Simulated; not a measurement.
**TiI2 (1T sheet): how robust is the cRPA U?**

Aim: hold the target of a cRPA run on TiI2 (1T sheet) and move one thing at a time.

Program: an electronic-structure code. Level of theory: constrained RPA on PBE, plane waves, PAW. Results are calculated unless marked as measured.

## (1) Starting point

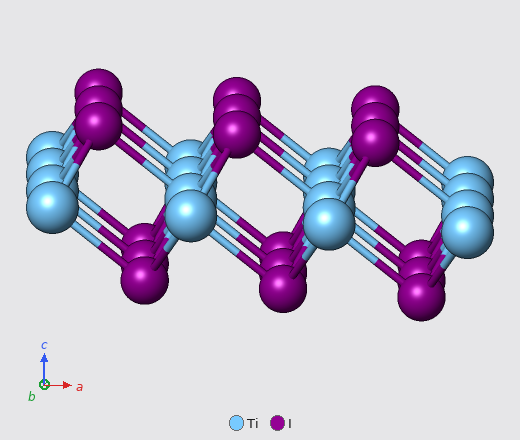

The cell as given, nearly edge on (titanium blue, iodine purple). 3×3×1 cells are drawn. Some periodic images of atoms are drawn too.

The cell holds 3 atoms: 1 Ti and 2 I. Cell: a = 3.842 Å, b = 3.842 Å, c = 30.583 Å, α = 90.0°, β = 90.0°, γ = 120.0°. Vacuum lies along c.

The structure was relaxed with PBE. The structure was generated from a model, not taken from a measurement. The runs that relaxed it are not among those shown. The program's search for lower electronic states was switched off, so nothing shows that the state found is the lowest. Spin-orbit coupling is left out unless a step names it. The default PAW set here is soft_2. Its files were made with PBE. The Coulomb interaction is cut off across the vacuum.

## (2) Base: Ti t2g, bands v1 to c2, 6×6×1 mesh, medium accuracy

Constrained RPA screens the interaction with every transition except those inside the target bands, which a later many-body model would treat itself.

input.yaml reads:

```yaml
crystal:
  lattice:
    - [0.0, 2.71687646, 2.71687646]
    - [2.71687646, -2.71687646, 0.0]
    - [17.65698339, 17.65698339, -17.65698339]
  atoms:
    - { symbol: Ti, position: [0.0, 0.0, 0.3170311585] }
    - { symbol: I, position: [0.3333333333, 0.6666666667, 0.3747372312] }
    - { symbol: I, position: [0.6666666667, 0.3333333333, 0.2593250857] }
  periodic: [true, true, false]
kpoints:
  mp_grid: { grid: [6, 6, 1] }
hamiltonian:
  xc: pbe
scf:
  occupations: { method: gaussian, width: 0.08 }
  n_extra_bands: 19
  max_iter: 150
  lower_state_search: "off"
output:
  crpa:
    kmesh: [6, 6, 1]
    target_bands: [v1, c2]
    projections: [{ species: Ti, l: d, shell: 3, orbitals: [dxz, dyz, dxy] }]
  local_orbitals:
    kmesh: [12, 12, 1]
    orbitals: [{ species: Ti, l: d, shell: 3, orbitals: [dxz, dyz, dxy] }]
    window: { bands: [v1, c2] }
    seedname: lo
```

On the command line:

```bash
$ dft run input.yaml --threads 4 --pin off --max-ram 14745MiB --backend cpu --events-out ev --progress --plain --runs-dir out
```

Numbers of over 12 decimals in the logs are rounded to 6 here.

The log of the run:

```text
scf.n_extra_bands = 19 over 23 filled bands (N_el = 46.0): the run solves 42 bands
Engine: dft, aarch64-unknown-linux-gnu
Pseudopotentials: kind: paw
Pseudopotential: Ti, paw, valence charge 12, recommended cutoff 420 eV (normal), Ti.paw
Pseudopotential: I, paw, valence charge 17, recommended cutoff 420 eV (normal), I.paw
Functional definition: PBE
  parameter kappa = 0.804
  parameter beta = 0.066725
  exchange = pbe_x(kappa = kappa, mu = beta*pi^2/3)
  correlation = pbe_c(beta = beta)
Crystal: 3 atoms, lattice volume = 391.001 Å³
Basis set: ecut = 420 eV, 7579 PW (Γ)
Bands: 42, of which v1, the nominal top of the filled ones, is band 23 counted from 1 (22 counted from 0)
Symmetry: 12 space group operations
Space group: P-3m1 (ITA 164), of the structure as read, at distance tolerance 7.3e-5 Å
k-points: 7 of 36
Non-local potential: Ti, projectors of the file, l = 0: 3, l = 1: 2, l = 2: 3, l = 3: 1
Non-local potential: I, projectors of the file, l = 0: 2, l = 1: 2, l = 2: 2, l = 3: 2
PAW form: soft (Blöchl's): semilocal exchange-correlation on the pseudo side does not see the compensation charge
PAW one-centre angular grid: Ti, 590 points (default); XC on 64 Gauss nodes
PAW one-centre angular grid: I, 590 points (default); XC on 64 Gauss nodes
Initial density: superposition of atomic densities (neutral atoms: chi_scale 0, normalization atom), corrected by the library's trained network
Initial wavefunctions: pseudopotential atomic-orbital guess
Functional: x = pbe(κ = 0.804, μ = 0.219515), c = pbe(β = 0.066725)
SCF iter   1: F=—  HF=-17527.314074 eV  |F-HF|=—  |Δ(HF+E_count)|=         —  Δρ=1.78e-3  dr2=5.25e-2  ethr=1.77e-3  ⟨swp⟩=11.7  Hψ=2057  notcnv=0  defer=49
preconditioner: auto → LDOS  [insulator: Δε(μ)=0.124 eV  Ē_g=11.358 eV  σ=0.080 eV  W_gap=0.73  n_scr=36 (ndim 8)  ℏωp=8.0 eV  f_vac=0.753  D(μ)=2.95/eV (n_scr^D=10)  ε∞_Penn≈1.5  β→1.0]
SCF iter   2: F=—  HF=-17527.308628 eV  |F-HF|=—  |Δ(HF+E_count)|=   5.45e-3  Δρ=1.34e-3  dr2=8.62e-3  ethr=1.14e-4  ⟨swp⟩=3.4  Hψ=593  notcnv=0  defer=90
SCF iter   3: F=—  HF=-17527.307043 eV  |F-HF|=—  |Δ(HF+E_count)|=   1.58e-3  Δρ=5.66e-4  dr2=2.47e-3  ethr=1.87e-5  ⟨swp⟩=3.0  Hψ=438  notcnv=0  defer=90
SCF iter   4: F=—  HF=-17527.306585 eV  |F-HF|=—  |Δ(HF+E_count)|=   4.59e-4  Δρ=1.67e-4  dr2=1.47e-4  ethr=5.37e-6  ⟨swp⟩=3.7  Hψ=422  notcnv=0  defer=90
SCF iter   5: F=—  HF=-17527.306565 eV  |F-HF|=—  |Δ(HF+E_count)|=   1.95e-5  Δρ=4.55e-5  dr2=1.33e-5  ethr=3.19e-7  ⟨swp⟩=2.6  Hψ=289  notcnv=0  defer=90
SCF iter   6: F=—  HF=-17527.306566 eV  |F-HF|=—  |Δ(HF+E_count)|=   8.25e-7  Δρ=1.57e-5  dr2=1.54e-6  ethr=2.89e-8  ⟨swp⟩=3.0  Hψ=510  notcnv=0  defer=89
SCF iter   7: F=—  HF=-17527.306567 eV  |F-HF|=—  |Δ(HF+E_count)|=   4.73e-7  Δρ=4.78e-6  dr2=1.12e-7  ethr=3.35e-9  ⟨swp⟩=2.3  Hψ=240  notcnv=0  defer=89
SCF iter   8: F=-17527.306567 eV  HF=-17527.306567 eV  |F-HF|=2.18e-8  |Δ(HF+E_count)|=   6.13e-8  Δρ=9.75e-7  dr2=3.80e-9  ethr=2.17e-10  ⟨swp⟩=20.9  Hψ=2284  notcnv=0
SCF 1 converged in 8 iterations: F = -17527.306567 eV  dr2 = 3.80e-9
[...]
NSCF: frozen V_eff on 22 k-points
NSCF: frozen V_eff on 7 k-points
[...]
cRPA screening: q 1/36
cRPA screening: q 2/36
cRPA screening: q 8/36 (q-point 3)
cRPA screening: q 14/36 (q-point 4)
cRPA screening: q 17/36 (q-point 8)
cRPA screening: q 23/36 (q-point 9)
cRPA screening: q 35/36 (q-point 15)
SCF converged after 8 iterations
Free energy (F): -17527.306567 eV
Harris-Foulkes:  -17527.306567 eV  (|F-HF|=2.18e-8)
Internal energy: -17527.295510 eV  (E = F + TS)
E sigma→0 (E₀):  -17527.301038 eV
Entropy (-TS):   -0.011057 eV (-3.686 meV/atom)
Fermi energy:    -3.573308 eV
--- Per-component energies (eV) ---
  E_band       = -1520.593847
  E_kinetic    = 650.026676
  E_local      = -91479.330530  (includes V_loc(G=0)·N_el)
  E_nonlocal   = -170.340975
  E_hartree    = 45431.858348
  E_xc         = -353.000853
  E_vxc        = -378.466267  (∫ρ·V_xc dr)
  E_paw        = -10681.684414  (= ΣΔE_a)
  E_vpaw       = -1006.202885  (= ΣTr[D̂ρ^β])
  E_aug_tail   = 0.000105  (compensation charges beyond the density's cutoff)
  E_ewald      = 39075.176135
  E_smearing   = -0.011057  (= −TS)
  E_closure    = 0.000000  (closes the sum)
  Σ components = -17527.306567   (vs F -17527.306567, Δ=0.00e0)
--- Band table (eV; the first three rows and the last of 7) ---
  k-point 0: bands = [... 19 lower, -6.8257, -5.6016, -5.6016, -3.7160, -3.6289, -3.6289, -2.0796, -2.0796, ... 15 higher]
  k-point 1: bands = [... 19 lower, -6.9363, -6.8937, -6.0610, -3.8437, -3.3122, -3.2921, -2.4743, -2.1406, ... 15 higher]
  k-point 2: bands = [... 19 lower, -7.3133, -7.0878, -6.6403, -4.2359, -2.9672, -2.8764, -2.0675, -2.0382, ... 15 higher]
  k-point 6: bands = [... 19 lower, -8.3080, -7.6706, -7.6706, -3.1161, -3.1161, -3.0559, -2.0899, -2.0899, ... 15 higher]
  the weakly bound empty levels are not read free of the cell's end (no_gap_told)
--- cRPA (band scheme, projected local orbitals): target bands 23..25 (1-based), 3 Wannier function(s), 6×6×1 mesh, 50 bands' worth read of 55 solved, ecut_chi 136.0 eV, v(q+G=0) probe_charge, pair densities all_electron ---
  χ-basis size per q: N_G = 1386..1439
  window electrons = 2.0000, filled by tetrahedron_uncorrected; constrained ε̄⁻¹(q = 0, 0) head = 0.646015; min gauge Gram eig = 0.7943
  Kanamori averages over each shell's own Wannier functions (sites counted from 0, functions from 1):
    Site 0, 3D, 3 of 5 d orbitals (Wannier functions 1, 2, 3; wannier90's mr 2, 3, 5):
      screened: U = 3.5695 eV, U' = 2.8676 eV, J = 0.3339 eV
      screened, to within: U = 1.4e-2 eV, U' = 1.4e-2 eV, J = 6.9e-4 eV
      bare: V = 13.3070 eV, V' = 12.3666 eV, J = 0.4544 eV
  Hermiticity witness max|P − P†| over intra, direct and exchange elements: 3.55e-15 eV (screened), 2.52e-17 eV (bare)
  Reality witness max|Im| over intra, direct and exchange elements: 5.10e-17 eV (screened), 6.45e-17 eV (bare)
```

The job ended after 4.4 min (4 threads of Arm Neoverse V2, shared host; peak memory 2.1 GiB).

In the SCF lines HF is the Harris–Foulkes energy and dr2 the Hartree energy of the density residual, in eV; the loop may stop once dr2 is under the threshold and the program's other checks hold. Hψ counts applications of the Hamiltonian.

This step gave:

```yaml
u: 3.569 eV
u_prime_inter_orbital: 2.868 eV
j: 0.3339 eV
bare_v: 13.31 eV
bare_j: 0.4544 eV
stated_bound_on_u: 0.01306 eV
u_over_bare_v: 0.2682
electrons_in_the_window: 2.000
head_of_the_constrained_inverse_dielectric_matrix: 0.6460
least_eigenvalue_of_the_projection_s_overlap: 0.7943
target_functions: 3
bands_in_the_sums: 50
r_m_s_miss_of_the_model_bands: 7.82e-4 eV
width_of_the_target_bands: 1.804 eV
weight_of_the_projected_orbitals_in_the_window: 0.9027
```

On the Ti t2g shell, screening brings the on-site interaction from 13.3 eV down to U = 3.57 eV.

## (3) Changed: 3×3×1 mesh

Edit input.yaml of step 2 so:

```diff
@@ -21,9 +21,4 @@
   crpa:
-    kmesh: [6, 6, 1]
+    kmesh: [3, 3, 1]
     target_bands: [v1, c2]
     projections: [{ species: Ti, l: d, shell: 3, orbitals: [dxz, dyz, dxy] }]
-  local_orbitals:
-    kmesh: [12, 12, 1]
-    orbitals: [{ species: Ti, l: d, shell: 3, orbitals: [dxz, dyz, dxy] }]
-    window: { bands: [v1, c2] }
-    seedname: lo
```

The log of the run:

```text
[...]
Crystal: 3 atoms, lattice volume = 391.001 Å³
Basis set: ecut = 420 eV, 7579 PW (Γ)
Bands: 42, of which v1, the nominal top of the filled ones, is band 23 counted from 1 (22 counted from 0)
Symmetry: 12 space group operations
[...]
k-points: 7 of 36
[...]
SCF iter   1: F=—  HF=-17527.314074 eV  |F-HF|=—  |Δ(HF+E_count)|=         —  Δρ=1.78e-3  dr2=5.25e-2  ethr=1.77e-3  ⟨swp⟩=11.7  Hψ=2057  notcnv=0  defer=49
[...]
SCF iter   8: F=-17527.306567 eV  HF=-17527.306567 eV  |F-HF|=2.18e-8  |Δ(HF+E_count)|=   6.13e-8  Δρ=9.75e-7  dr2=3.80e-9  ethr=2.17e-10  ⟨swp⟩=20.9  Hψ=2284  notcnv=0
SCF 1 converged in 8 iterations: F = -17527.306567 eV  dr2 = 3.80e-9
[...]
NSCF: frozen V_eff on 3 k-points
[...]
cRPA screening: q 1/9
cRPA screening: q 2/9
cRPA screening: q 8/9 (q-point 5)
SCF converged after 8 iterations
Free energy (F): -17527.306567 eV
[...]
Internal energy: -17527.295510 eV  (E = F + TS)
E sigma→0 (E₀):  -17527.301038 eV
Entropy (-TS):   -0.011057 eV (-3.686 meV/atom)
Fermi energy:    -3.573308 eV
[...]
--- Band table (eV; the first three rows and the last of 7) ---
  k-point 0: bands = [... 19 lower, -6.8257, -5.6016, -5.6016, -3.7160, -3.6289, -3.6289, -2.0796, -2.0796, ... 15 higher]
  k-point 1: bands = [... 19 lower, -6.9363, -6.8937, -6.0610, -3.8437, -3.3122, -3.2921, -2.4743, -2.1406, ... 15 higher]
  k-point 2: bands = [... 19 lower, -7.3133, -7.0878, -6.6403, -4.2359, -2.9672, -2.8764, -2.0675, -2.0382, ... 15 higher]
  k-point 6: bands = [... 19 lower, -8.3080, -7.6706, -7.6706, -3.1161, -3.1161, -3.0559, -2.0899, -2.0899, ... 15 higher]
  the weakly bound empty levels are not read free of the cell's end (no_gap_told)
[...]
χ-basis size per q: N_G = 1386..1439
[...]
Site 0, 3D, 3 of 5 d orbitals (Wannier functions 1, 2, 3; wannier90's mr 2, 3, 5):
      screened: U = 3.6177 eV, U' = 2.9100 eV, J = 0.3389 eV
      screened, to within: U = 1.5e-2 eV, U' = 1.5e-2 eV, J = 8.0e-4 eV
      bare: V = 13.4856 eV, V' = 12.5417 eV, J = 0.4592 eV
[...]
```

Wall time 66 s (4 threads); peak memory 1.9 GiB.

Numbers from this step:

| Property | Result |
| --- | --- |
| U | 3.618 eV |
| U prime (inter-orbital) | 2.910 eV |
| J | 0.3389 eV |
| bare V | 13.49 eV |
| bare J | 0.4592 eV |
| stated bound on U | 0.01490 eV |
| U over bare V | 0.2683 |
| electrons in the window | 2.000 |
| head of the constrained inverse dielectric matrix | 0.6001 |
| least eigenvalue of the projection's overlap | 0.8351 |
| target functions | 3 |
| bands in the sums | 50 |
| width of the target bands | 1.804 eV |
| weight of the projected orbitals in the window | 0.9027 |

On the Ti t2g shell, screening brings the on-site interaction from 13.5 eV down to U = 3.62 eV.

## (4) Changed: sums over states

Edit input.yaml of step 3 so:

```diff
@@ -21,4 +21,7 @@
   crpa:
-    kmesh: [3, 3, 1]
+    kmesh: [6, 6, 1]
     target_bands: [v1, c2]
     projections: [{ species: Ti, l: d, shell: 3, orbitals: [dxz, dyz, dxy] }]
+    accuracy: sum_over_states
+    n_empty_bands: 46
+    ecut_chi: 250
```

The log of the run:

```text
[...]
Crystal: 3 atoms, lattice volume = 391.001 Å³
Basis set: ecut = 420 eV, 7579 PW (Γ)
Bands: 42, of which v1, the nominal top of the filled ones, is band 23 counted from 1 (22 counted from 0)
Symmetry: 12 space group operations
[...]
k-points: 7 of 36
[...]
χ-basis size per q: N_G = 3463..3567
[...]
U and J over all bands: no bound (output.crpa.accuracy: sum_over_states); those below are of the sums over the bands read on the sphere of ecut_chi, with what the atoms add
[...]
Site 0, 3D, 3 of 5 d orbitals (Wannier functions 1, 2, 3; wannier90's mr 2, 3, 5):
      screened: U = 3.6864 eV, U' = 2.9053 eV, J = 0.3640 eV
      bare: V = 13.3070 eV, V' = 12.3666 eV, J = 0.4544 eV
[...]
[key lines of the parts left out:]
SCF converged after 8 iterations
Free energy (F): -17527.306567 eV
Fermi energy:    -3.573308 eV
```

Wall time 68 s (4 threads); peak memory 1.6 GiB.

This variant gives U = 3.69 eV against 3.57 eV. It is a finite sum over empty states with no bound on its error and stays out of the table below.

## (5) Changed: accuracy low

Edit input.yaml of step 4 so:

```diff
@@ -24,4 +24,2 @@
     projections: [{ species: Ti, l: d, shell: 3, orbitals: [dxz, dyz, dxy] }]
-    accuracy: sum_over_states
-    n_empty_bands: 46
-    ecut_chi: 250
+    accuracy: low
```

The log of the run:

```text
[...]
Crystal: 3 atoms, lattice volume = 391.001 Å³
Basis set: ecut = 420 eV, 7579 PW (Γ)
Bands: 42, of which v1, the nominal top of the filled ones, is band 23 counted from 1 (22 counted from 0)
Symmetry: 12 space group operations
[...]
k-points: 7 of 36
[...]
the weakly bound empty levels are not read free of the cell's end (no_gap_told)
[...]
χ-basis size per q: N_G = 1386..1439
[...]
Site 0, 3D, 3 of 5 d orbitals (Wannier functions 1, 2, 3; wannier90's mr 2, 3, 5):
      screened: U = 3.5559 eV, U' = 2.8554 eV, J = 0.3333 eV
      screened, to within: U = 9.5e-2 eV, U' = 9.5e-2 eV, J = 6.1e-3 eV
      bare: V = 13.3070 eV, V' = 12.3666 eV, J = 0.4544 eV
[...]
[key lines of the parts left out:]
SCF converged after 8 iterations
Free energy (F): -17527.306567 eV
Fermi energy:    -3.573308 eV
```

Wall time 3.4 min (4 threads); peak memory 2 GiB; 13 min of CPU time.

Numbers from this step:

```yaml
u: 3.556 eV
u_prime_inter_orbital: 2.855 eV
j: 0.3333 eV
bare_v: 13.31 eV
bare_j: 0.4544 eV
stated_bound_on_u: 0.09468 eV
u_over_bare_v: 0.2672
electrons_in_the_window: 2.000
head_of_the_constrained_inverse_dielectric_matrix: 0.6460
least_eigenvalue_of_the_projection_s_overlap: 0.7943
target_functions: 3
bands_in_the_sums: 50
width_of_the_target_bands: 1.804 eV
weight_of_the_projected_orbitals_in_the_window: 0.9027
```

On the Ti t2g shell, screening brings the on-site interaction from 13.3 eV down to U = 3.56 eV.

## (6) Changed: one k-point

Edit input.yaml of step 5 so:

```diff
@@ -21,5 +21,4 @@
   crpa:
-    kmesh: [6, 6, 1]
+    kmesh: [1, 1, 1]
     target_bands: [v1, c2]
     projections: [{ species: Ti, l: d, shell: 3, orbitals: [dxz, dyz, dxy] }]
-    accuracy: low
```

The log of the run:

```text
[...]
Crystal: 3 atoms, lattice volume = 391.001 Å³
Basis set: ecut = 420 eV, 7579 PW (Γ)
Bands: 42, of which v1, the nominal top of the filled ones, is band 23 counted from 1 (22 counted from 0)
Symmetry: 12 space group operations
[...]
k-points: 7 of 36
[...]
the weakly bound empty levels are not read free of the cell's end (no_gap_told)
[...]
χ-basis size per q: N_G = 1439..1439
[...]
Site 0, 3D, 3 of 5 d orbitals (Wannier functions 1, 2, 3; wannier90's mr 2, 3, 5):
      screened: U = 2.3859 eV, U' = 1.5816 eV, J = 0.3540 eV
      screened, to within: U = 7.8e-3 eV, U' = 7.8e-3 eV, J = 1.5e-3 eV
      bare: V = 15.1976 eV, V' = 14.1612 eV, J = 0.4883 eV
[...]
[key lines of the parts left out:]
SCF converged after 8 iterations
Free energy (F): -17527.306567 eV
Fermi energy:    -3.573308 eV
```

The job ended after 19 s (4 threads; peak memory 1.6 GiB; 72 s of CPU time).

The run ended normally, though the input holds a fault or crude settings.

The fault put into this input: one k-point. It printed U = 2.39 eV, which is no property of the model meant.

[end of part 1 of 2]

[Paths, hosts, dates, memory and timing lines, banners, echoed tables and standing remarks are left out of the program output.]

[Logs are printed without paths, hosts, clocks, repeated set-up lines and the standing remarks that a program may print on its own settings, such as how far it seeks lower states.]

[Runs of the session that timed out or met a known fault of the program may be left out.]

[Hosts, paths, dates, database ids (printed as entryN), source tags and the programs' standing remarks are cut or masked in the printed files.]
